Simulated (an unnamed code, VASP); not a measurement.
**Ti (Ti(10-10)) in two plane-wave programs**

Aim: how closely do two programs agree when they are given the same cell, functional and k mesh?

Method: plane waves, with VASP 6.6.1 beside it; single point at PBE, in the unnamed code.

In doubt: too few empty bands were carried, so the values of those runs are not to be relied on.

## (1) Starting point

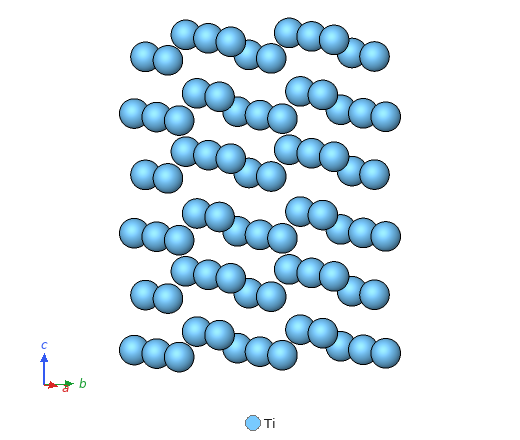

Start, viewed from the side, with the c axis up; titanium blue. 2×2×1 cells are drawn. Some periodic images of atoms are drawn too.

The cell holds 12 atoms: 12 Ti. Cell: a = 2.925 Å, b = 4.625 Å, c = 28.509 Å, α = 90.0°, β = 90.0°, γ = 90.0°. It derives from Ti. As first built, before any earlier steps moved the atoms: 12 layers of hcp Ti, cut at this functional's lattice. Vacuum lies along c.

## (2) VASP: single point, PBE

With cell and atoms fixed, the geometry can't cause a difference; cores, projectors, grids and the points listed under the comparison can.

Lines of VASP's logs that name or quote its potential files are left out.

The input, INCAR:

```
SYSTEM = Ti
PREC = Normal
ENCUT = 320
EDIFF = 1E-06
NELM = 120
ISMEAR = 1
SIGMA = 0.15
LREAL = .FALSE.
ALGO = Fast
GGA = PE
NBANDS = 36
LASPH = .TRUE.
LORBIT = 11
LWAVE = .FALSE.
LCHARG = .TRUE.
KPAR = 4
IDIPOL = 3
LDIPOL = .TRUE.
DIPOL = 0.5 0.5 0.5
LVHAR = .TRUE.
LVACPOTAV = .TRUE.
NEDOS = 1500
```

The input, POSCAR:

```
Ti
1.0
    2.9247316052      0.0000000000      0.0000000000
    0.0000000000      4.6245123023      0.0000000000
    0.0000000000      0.0000000000     28.5087566366
Ti
12
Direct
    0.0000000000      0.0000000000      0.2662133942
    0.5000000000      0.0000000000      0.3506535604
    0.5000000000      0.5000000000      0.2949351185
    0.0000000000      0.0000000000      0.4400366519
    0.0000000000      0.5000000000      0.3819894943
    0.5000000000      0.0000000000      0.5294132697
    0.5000000000      0.5000000000      0.4705867303
    0.0000000000      0.0000000000      0.6180105057
    0.0000000000      0.5000000000      0.5599633481
    0.5000000000      0.0000000000      0.7050648815
    0.5000000000      0.5000000000      0.6493464396
    0.0000000000      0.5000000000      0.7337866058
```

The input, KPOINTS:

```
Automatic mesh
0
Gamma
10 7 1
0 0 0
```

Potentials, in the order of the species: Ti (PBE family, release 64).

Command:

```console
> mpirun -np 4 vasp_std
```

Numbers of over 12 decimals in the logs are rounded to 6 here.

The log of the run:

```text
[banner, memory and clock lines left out]
running    4 mpi-ranks, on    1 nodes
 distrk:  each k-point on    1 cores,    4 groups
 distr:  one band on    1 cores,    1 groups

 POSCAR found type information on POSCAR Ti
 POSCAR found :  1 types and      12 ions
 LDA part: xc-table for (Slater+PW92), standard interpolation
 POSCAR, INCAR and KPOINTS ok, starting setup
 FFT: planning ... GRIDC
 FFT: planning ... GRID_SOFT
 FFT: planning ... GRID
 WAVECAR not read
 entering main loop
       N       E                     dE             d eps       ncg     rms          rms(c)
DAV:   1     0.177338704941E+03    0.17734E+03   -0.11599E+04  1728   0.731E+02
DAV:   2    -0.760817638881E+02   -0.25342E+03   -0.23810E+03  1836   0.198E+02
DAV:   3    -0.103717444333E+03   -0.27636E+02   -0.25813E+02  2588   0.615E+01
DAV:   4    -0.105457862820E+03   -0.17404E+01   -0.16700E+01  2808   0.168E+01
DAV:   5    -0.105522001804E+03   -0.64139E-01   -0.63153E-01  2736   0.294E+00    0.378E+01
RMM:   6    -0.122375809580E+03   -0.16854E+02   -0.11605E+02  3077   0.651E+01    0.222E+01
RMM:   7    -0.137301497344E+03   -0.14926E+02   -0.14639E+02  2702   0.615E+01    0.268E+01
RMM:   8    -0.919073218521E+02    0.45394E+02   -0.34359E+01  1930   0.299E+01    0.117E+01
RMM:   9    -0.906274766150E+02    0.12798E+01   -0.17443E+01  2647   0.114E+01    0.857E+00
RMM:  10    -0.922765105862E+02   -0.16490E+01   -0.12037E+01  2409   0.140E+01    0.950E+00
RMM:  11    -0.904651800143E+02    0.18113E+01   -0.22391E+00  2342   0.619E+00    0.639E+00
RMM:  12    -0.901421389191E+02    0.32304E+00   -0.24631E+00  2505   0.480E+00    0.515E+00
RMM:  13    -0.898657753355E+02    0.27636E+00   -0.36793E+00  2636   0.602E+00    0.270E+00
RMM:  14    -0.897575905474E+02    0.10818E+00   -0.37652E-01  2325   0.241E+00    0.185E+00
[...]
RMM:  28    -0.897338471467E+02   -0.53968E-04   -0.84463E-05  2616   0.229E-02    0.202E-02
RMM:  29    -0.897338853663E+02   -0.38220E-04   -0.14135E-05  2132   0.115E-02    0.141E-02
RMM:  30    -0.897339037829E+02   -0.18417E-04   -0.12173E-05  1932   0.714E-03    0.936E-03
RMM:  31    -0.897339263843E+02   -0.22601E-04   -0.25040E-05  2439   0.116E-02    0.480E-03
RMM:  32    -0.897339285904E+02   -0.22060E-05   -0.43416E-06  1503   0.388E-03    0.287E-03
RMM:  33    -0.897339308743E+02   -0.22840E-05   -0.78315E-06  1428   0.237E-03    0.211E-03
RMM:  34    -0.897339319231E+02   -0.10487E-05   -0.40230E-06  1397   0.300E-03    0.514E-04
RMM:  35    -0.897339327162E+02   -0.79312E-06   -0.66319E-06  1241   0.167E-03
|                                                                             |
|           W    W    AA    RRRRR   N    N  II  N    N   GGGG   !!!           |
|           W    W   A  A   R    R  NN   N  II  NN   N  G    G  !!!           |
|           W    W  A    A  R    R  N N  N  II  N N  N  G       !!!           |
|           W WW W  AAAAAA  RRRRR   N  N N  II  N  N N  G  GGG   !            |
|           WW  WW  A    A  R   R   N   NN  II  N   NN  G    G                |
|           W    W  A    A  R    R  N    N  II  N    N   GGGG   !!!           |
|                                                                             |
|     Did not find any points to average over, which means that no vacuum     |
|     field-free region was found. Please increase the size of  your cell     |
|     in the dimension of the dipole correction to obtain accurate            |
|     workfunction values.                                                    |
|                                                                             |

   1 F= -.89733933E+02 E0= -.89733601E+02  d E =-.994840E-03
```

OUTCAR, selected parts (step 2):

```text
ion  position               nearest neighbor table
   1  0.000  0.000  0.266-   2 2.82   2 2.82   3 2.86   3 2.86   3 2.86   3 2.86
   2  0.500  0.000  0.351-   3 2.81   3 2.81   1 2.82   1 2.82   5 2.88   5 2.88   5 2.88   5 2.88
                             4 2.94   4 2.94
   3  0.500  0.500  0.295-   2 2.81   2 2.81   1 2.86   1 2.86   1 2.86   1 2.86   5 2.88   5 2.88

  LATTYP: Found a simple orthorhombic cell.
 ALAT       =     2.9247316052
 B/A-ratio  =     1.5811749338
 C/A-ratio  =     9.7474778834

 Subroutine GETGRP returns: Found  8 space group operations
 (whereof  4 operations were pure point group operations)

The static configuration has the point symmetry C_2v.
 The point group associated with its full space group is D_2h.

 Found     24 irreducible k-points:

   k-points           NKPTS =     24   k-points in BZ     NKDIM =     24   number of bands    NBANDS=     36

   dimension x,y,z NGX =    14 NGY =   20 NGZ =  126
   dimension x,y,z NGXF=    28 NGYF=   40 NGZF=  252

   ENCUT  =  320.0 eV  23.52 Ry    4.85 a.u.   4.27  6.75 41.58*2*pi/ulx,y,z

   NELECT =      48.0000    total number of electrons

 k-points in reciprocal lattice and weights: Automatic mesh
   0.00000000  0.00000000  0.00000000       0.014
   0.10000000  0.00000000  0.00000000       0.029
   0.20000000  0.00000000  0.00000000       0.029
   0.30000000  0.00000000  0.00000000       0.029
   0.40000000  0.00000000  0.00000000       0.029
   0.50000000  0.00000000  0.00000000       0.014
   0.00000000  0.14285714  0.00000000       0.029
   0.10000000  0.14285714  0.00000000       0.057
   0.20000000  0.14285714  0.00000000       0.057
[...]
0.40000000  0.42857143  0.00000000       0.057
   0.50000000  0.42857143  0.00000000       0.029

 dipolmoment           0.000000      0.000000      0.000000 electrons x Angstroem

 average (electrostatic) potential at core
       1 -29.9719       2 -29.6590       3 -29.7015       4 -29.6999       5 -29.7336
       6 -29.6989       7 -29.6989       8 -29.7336       9 -29.6999      10 -29.7015
      11 -29.6590      12 -29.9719

 E-fermi :  -0.0394

 k-point     1 :       0.0000    0.0000    0.0000
  band No.  band energies     occupation
    ...
     17      -0.5534      2.00001
     18      -0.5099      2.00009
     19      -0.4903      2.00018
     20      -0.3554      2.01115
     21      -0.0928      1.56245
     22       0.0689      0.06553
     23       0.2573     -0.01714
     24       0.3417     -0.00193
     25       0.4471     -0.00004
     26       0.5137     -0.00000
    ...

 k-point     2 :       0.1000    0.0000    0.0000
  band No.  band energies     occupation
    ...
     19      -0.6182      2.00000
     20      -0.4395      2.00106
     21      -0.1581      1.97567
     22      -0.0364      0.96671
     23      -0.0051      0.62424
     24       0.1808     -0.05812
     25       0.3454     -0.00172
     26       0.3678     -0.00084
     27       0.4478     -0.00004
     28       0.4965     -0.00001
    ...

 k-point     3 :       0.2000    0.0000    0.0000
  band No.  band energies     occupation
    ...
     20      -0.6246      2.00000
     21      -0.5765      2.00001
     22      -0.2600      2.05785
     23      -0.1937      2.05567
     24      -0.1829      2.04015
     25       0.0991     -0.03041
     26       0.1053     -0.04216
     27       0.2069     -0.04226
     28       0.2196     -0.03481
     29       0.3614     -0.00104
    ...

  Total       -3.1952995     -2.3606240     -0.2801729      0.0000000      0.0000000      0.0000000
  in kB      -13.2767543     -9.8086031     -1.1641435      0.0000000      0.0000000      0.0000000
  external PRESSURE =      -8.0831670 kB  Pullay stress =       0.0000000 kB

  energy-cutoff  :      320.00
  volume of cell :      385.59
      direct lattice vectors                 reciprocal lattice vectors
     2.924731605  0.000000000  0.000000000     0.341911715  0.000000000  0.000000000
     0.000000000  4.624512302  0.000000000     0.000000000  0.216239018  0.000000000
     0.000000000  0.000000000 28.508756637     0.000000000  0.000000000  0.035076942

 POSITION                                       TOTAL-FORCE (eV/Angst)
 -----------------------------------------------------------------------------------
      0.00000      0.00000      7.58941         0.000000      0.000000      0.028821
      1.46237      0.00000      9.99670         0.000000      0.000000      0.003131
      1.46237      2.31226      8.40823         0.000000      0.000000     -0.010914
      0.00000      0.00000     12.54490         0.000000      0.000000      0.017988
      0.00000      2.31226     10.89005         0.000000      0.000000     -0.007257
      1.46237      0.00000     15.09291         0.000000      0.000000      0.021064
      1.46237      2.31226     13.41584         0.000000      0.000000     -0.021064
      0.00000      0.00000     17.61871         0.000000      0.000000      0.007257
      0.00000      2.31226     15.96386         0.000000      0.000000     -0.017988
      1.46237      0.00000     20.10052         0.000000      0.000000      0.010914
      1.46237      2.31226     18.51206         0.000000      0.000000     -0.003131
      0.00000      2.31226     20.91934         0.000000      0.000000     -0.028821
 -----------------------------------------------------------------------------------
    total drift:                                0.000000     -0.000000      0.000000

  FREE ENERGIE OF THE ION-ELECTRON SYSTEM (eV)
  ---------------------------------------------------
  free  energy   TOTEN  =       -89.7339327162 eV

  energy  without entropy=      -89.7329378765  energy(sigma->0) =      -89.73360110

 vacuum level on the upper side and lower side of the slab         3.837         3.837

 total charge
# of ion       s       p       d       tot
------------------------------------------
    1        0.546   0.379   2.367   3.293
    2        0.560   0.620   2.402   3.583
    3        0.550   0.528   2.386   3.464
    4        0.551   0.593   2.379   3.523
    5        0.556   0.599   2.381   3.536
    6        0.551   0.593   2.379   3.524
    7        0.551   0.593   2.379   3.524
    8        0.556   0.599   2.381   3.536
    9        0.551   0.593   2.379   3.523
   10        0.550   0.528   2.386   3.464
   11        0.560   0.620   2.402   3.583
   12        0.546   0.379   2.367   3.293
--------------------------------------------------
tot          6.629   6.626  28.589  41.844

[... 3 further parts left out ...]
```

[end of part 1 of 2]

[Lines on the potential files, build, host, timing and source positions are cut from VASP's logs without a mark.]

[Logs are printed without paths, hosts, clocks, repeated set-up lines and the standing remarks that a program may print on its own settings, such as how far it seeks lower states.]

[Hosts, paths, dates, database ids (printed as entryN), source tags and the programs' standing remarks are cut or masked in the printed files.]
